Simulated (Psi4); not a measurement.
Polarizability calculation, with input and output: CH4F2NSi (part 2 of 2)

Continued. System: CH4F2NSi, multiplicity 2, SMILES [CH2][Si](N)(F)F. Method: PBE/def2-TZVPD, UKS (Psi4 1.11). The geometry comes from this level: PBE0-D4/def2-TZVP.

Geometry of the input (Å):
```
C  -0.7631  1.1609  -0.6673
Si 0.5131  -0.0626  -0.2223
N  0.0409  -1.0271  1.0797
F  0.8675  -0.8654  -1.5526
F  1.8911  0.6050  0.2090
H  -1.3410  1.6942  0.0797
H  -0.9756  1.4301  -1.6964
H  -0.8636  -1.4657  1.1129
H  0.7195  -1.5157  1.6402
```

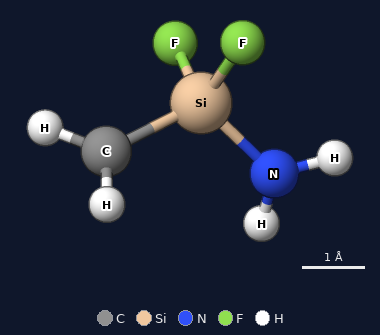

*The structure (ball-and-stick view, seen at a tilt).*

Log, continued:
```
     218A      7.270539   219A      8.328355   220A      8.332862
     221A      8.339481   222A      8.374420   223A      8.459667
     224A      8.496869   225A      8.518142   226A      8.583546
     227A      8.656214   228A      8.801567   229A     12.341988
     230A     21.999915   231A     31.798481   232A     56.663455
     233A     57.001225

    Beta Occupied:

       1A    -65.452681     2A    -24.246499     3A    -24.242924
       4A    -13.978510     5A     -9.900287     6A     -5.092879
       7A     -3.505013     8A     -3.503466     9A     -3.501305
      10A     -1.092969    11A     -1.073198    12A     -0.790424
      13A     -0.606388    14A     -0.497277    15A     -0.464318
      16A     -0.430640    17A     -0.422917    18A     -0.399582
      19A     -0.381652    20A     -0.371032    21A     -0.361536
      22A     -0.350173    23A     -0.316143    24A     -0.246802

    Beta Virtual:

      25A     -0.150282    26A     -0.021264    27A      0.014373
      28A      0.031315    29A      0.040870    30A      0.049295
      31A      0.054813    32A      0.075050    33A      0.078492
      34A      0.082793    35A      0.098309    36A      0.103108
      37A      0.116867    38A      0.118619    39A      0.130674
      40A      0.132390    41A      0.136611    42A      0.140910
      43A      0.153589    44A      0.170960    45A      0.187400
      46A      0.189183    47A      0.207979    48A      0.214448
      49A      0.223628    50A      0.240823    51A      0.243973
      52A      0.250318    53A      0.256112    54A      0.264301
      55A      0.271290    56A      0.274281    57A      0.284591
      58A      0.290530    59A      0.306037    60A      0.319342
      61A      0.329484    62A      0.334716    63A      0.343466
      64A      0.352510    65A      0.355766    66A      0.367159
      67A      0.376946    68A      0.379205    69A      0.391609
      70A      0.404124    71A      0.423671    72A      0.426035
      73A      0.440830    74A      0.473305    75A      0.476835
      76A      0.505737    77A      0.511995    78A      0.528848
      79A      0.550997    80A      0.563135    81A      0.573748
      82A      0.580349    83A      0.591197    84A      0.600675
      85A      0.610670    86A      0.626538    87A      0.637401
      88A      0.644695    89A      0.658108    90A      0.675633
      91A      0.686278    92A      0.697105    93A      0.699083
      94A      0.708035    95A      0.718023    96A      0.740071
      97A      0.764394    98A      0.793198    99A      0.801675
     100A      0.817905   101A      0.848779   102A      0.901857
     103A      0.918368   104A      0.955507   105A      0.961531
     106A      0.989632   107A      1.010475   108A      1.028616
     109A      1.049415   110A      1.062577   111A      1.069330
     112A      1.074709   113A      1.084359   114A      1.156418
     115A      1.194966   116A      1.204538   117A      1.252314
     118A      1.265684   119A      1.271805   120A      1.304843
     121A      1.342901   122A      1.356163   123A      1.382083
     124A      1.402287   125A      1.444966   126A      1.471693
     127A      1.483288   128A      1.487360   129A      1.533945
     130A      1.568763   131A      1.642047   132A      1.672848
     133A      1.710302   134A      1.755584   135A      1.760590
     136A      1.807619   137A      1.828484   138A      1.856301
     139A      1.881848   140A      1.911410   141A      1.940854
     142A      1.977394   143A      1.998754   144A      2.101063
     145A      2.125971   146A      2.150342   147A      2.206726
     148A      2.232022   149A      2.250421   150A      2.268890
     151A      2.302307   152A      2.356239   153A      2.388252
     154A      2.406520   155A      2.477789   156A      2.504793
     157A      2.540726   158A      2.557493   159A      2.572427
     160A      2.617960   161A      2.662924   162A      2.669296
     163A      2.713433   164A      2.767437   165A      2.825463
     166A      2.827004   167A      2.923943   168A      2.997210
     169A      3.088823   170A      3.103198   171A      3.125158
     172A      3.178795   173A      3.205097   174A      3.298154
     175A      3.321506   176A      3.350715   177A      3.385395
     178A      3.430182   179A      3.459227   180A      3.475728
     181A      3.519366   182A      3.526514   183A      3.577730
     184A      3.772435   185A      3.859604   186A      4.046483
     187A      4.098400   188A      4.141088   189A      4.191397
     190A      4.224682   191A      4.269289   192A      4.348562
     193A      4.423668   194A      4.515975   195A      4.686297
     196A      4.740674   197A      4.866712   198A      5.008044
     199A      5.021928   200A      5.268528   201A      5.684803
     202A      6.322542   203A      6.385761   204A      6.607830
     205A      6.726823   206A      6.734467   207A      6.740063
     208A      6.744635   209A      6.757480   210A      6.765560
     211A      6.775965   212A      6.837732   213A      6.865177
     214A      6.871269   215A      6.875243   216A      6.940627
     217A      7.186374   218A      7.271156   219A      8.329637
     220A      8.333748   221A      8.340883   222A      8.375421
     223A      8.460865   224A      8.498154   225A      8.519041
     226A      8.584285   227A      8.657034   228A      8.802418
     229A     12.342817   230A     22.017282   231A     31.798573
     232A     56.663885   233A     57.001642

    Final Occupation by Irrep:
              A
    DOCC [    24 ]
    SOCC [     1 ]
    NA   [    25 ]
    NB   [    24 ]

  @DF-UKS Final Energy:  -584.24804028886660

   => Energetics <=

    Nuclear Repulsion Energy =            250.6697114422496497
    One-Electron Energy =               -1307.6668714207762605
    Two-Electron Energy =                 528.1175778555450506
    DFT Exchange-Correlation Energy =     -55.3684581658848813
    Empirical Dispersion Energy =           0.0000000000000000
    VV10 Nonlocal Energy =                  0.0000000000000000
    Total Energy =                       -584.2480402888666049

  UHF NO Occupations:
  HONO-2 :   23  A 1.9997581
  HONO-1 :   24  A 1.9988343
  HONO-0 :   25  A 1.0000000
  LUNO+0 :   26  A 0.0011657
  LUNO+1 :   27  A 0.0002419
  LUNO+2 :   28  A 0.0002129
  LUNO+3 :   29  A 0.0000165

Computation Completed

Properties will be evaluated at   0.000000,   0.000000,   0.000000 [a0]

Properties computed using the PBE density matrix

 Multipole Moments:

 ------------------------------------------------------------------------------------
     Multipole            Electronic (a.u.)      Nuclear  (a.u.)        Total (a.u.)
 ------------------------------------------------------------------------------------

 L = 1.  Multiply by 2.5417464519 to convert [e a0] to [Debye]
 Dipole X            :          5.1633875           -5.9899898           -0.8266022
 Dipole Y            :         -0.6980872            0.5185778           -0.1795094
 Dipole Z            :         -2.3311984            2.7853026            0.4541042
 Magnitude           :                                                    0.9600550

 ------------------------------------------------------------------------------------

         ---------------------------------------------------------
                       CPSCF Linear Response Solver
         ---------------------------------------------------------

   ==> Requested Responses <==

    Dipole polarizabilities

   ==> Coupled-Perturbed UKS Solver <==

    Maxiter             =         100
    Convergence         =   1.000E-06
    Number of equations =           6
   -----------------------------------------------------
     Iter   Residual RMS      Max RMS  Remain  Time [s]
   -----------------------------------------------------
    Guess      2.717e+00    2.761e+00       3        14
        1      1.178e+00    1.248e+00       3        29
        2      3.801e-01    3.959e-01       3        43
        3      9.278e-02    9.878e-02       3        57
        4      3.191e-02    3.327e-02       3        71
        5      9.803e-03    1.073e-02       3        85
        6      3.057e-03    3.662e-03       3        99
        7      1.124e-03    1.329e-03       3       113
        8      4.247e-04    5.062e-04       3       127
        9      1.628e-04    1.965e-04       3       142
       10      5.053e-05    6.354e-05       3       156
       11      1.256e-05    1.414e-05       3       170
       12      3.159e-06    3.845e-06       3       184
       13      8.230e-07    9.785e-07       0       198
   -----------------------------------------------------

    Solver has converged.

   ==> Response Properties <==

    => Dipole polarizabilities <=

              X          Y          Z
    ----- ---------- ---------- ----------
      X     45.48364   -3.17171    0.39301
      Y     -3.17171   47.26703   -3.57020
      Z      0.39301   -3.57020   46.51217

	total time  =        246 seconds =       4.10 minutes

  Variable Map:
  ----------------------------------------------------------------------------
  "CURRENT ENERGY"              =>    -584.248040288867
  "CURRENT REFERENCE ENERGY"    =>    -584.248040288867
  "DD SOLVATION ENERGY"         =>       0.000000000000
  "DFT FUNCTIONAL TOTAL ENERGY" =>    -584.248040288867
  "DFT TOTAL ENERGY"            =>    -584.248040288867
  "DFT VV10 ENERGY"             =>       0.000000000000
  "DFT XC ENERGY"               =>     -55.368458165885
  "DIPOLE POLARIZABILITY XX"    =>      45.483641776405
  "DIPOLE POLARIZABILITY XY"    =>      -3.171709322141
  "DIPOLE POLARIZABILITY XZ"    =>       0.393008964712
  "DIPOLE POLARIZABILITY YX"    =>      -3.171714057916
  "DIPOLE POLARIZABILITY YY"    =>      47.267034601450
  "DIPOLE POLARIZABILITY YZ"    =>      -3.570195545845
  "DIPOLE POLARIZABILITY ZX"    =>       0.393008640607
  "DIPOLE POLARIZABILITY ZY"    =>      -3.570197851521
  "DIPOLE POLARIZABILITY ZZ"    =>      46.512169578553
  "GRID ELECTRONS ALPHA"        =>      25.000000585528
  "GRID ELECTRONS BETA"         =>      24.000000419652
  "GRID ELECTRONS TOTAL"        =>      49.000001005180
  "NUCLEAR REPULSION ENERGY"    =>     250.669711442250
  "ONE-ELECTRON ENERGY"         =>   -1307.666871420776
  "PCM POLARIZATION ENERGY"     =>       0.000000000000
  "PE ENERGY"                   =>       0.000000000000
  "SCF ITERATION ENERGY"        =>    -584.248040288867
  "SCF ITERATIONS"              =>      10.000000000000
  "SCF TOTAL ENERGY"            =>    -584.248040288867
  "TWO-ELECTRON ENERGY"         =>     528.117577855545
  "XC GRID RADIAL POINTS"       =>      99.000000000000
  "XC GRID SPHERICAL POINTS"    =>     590.000000000000
  "XC GRID TOTAL POINTS"        =>  503174.000000000000

  Array Variable Map:
  ----------------------------------------------------------------------------
  "PBE DIPOLE"                  =>      -0.826602219460 ... 0.454104248499 1 by 3
  "SCF DIPOLE"                  =>      -0.826602219460 ... 0.454104248499 1 by 3
  "SCF TOTAL ENERGIES"          =>    -583.595949098256 ... -584.248040288867 1 by 11

    Psi4 run time: 0:04:05.66
```

Run time: the Psi4 run behind this (9 atoms in its input) took 4.1 min of wall time on one thread of Intel Xeon 6975P-C (Granite Rapids). Command: `psi4 ch4f2nsi.inp ch4f2nsi.out -n 1`. The host was shared with other jobs.
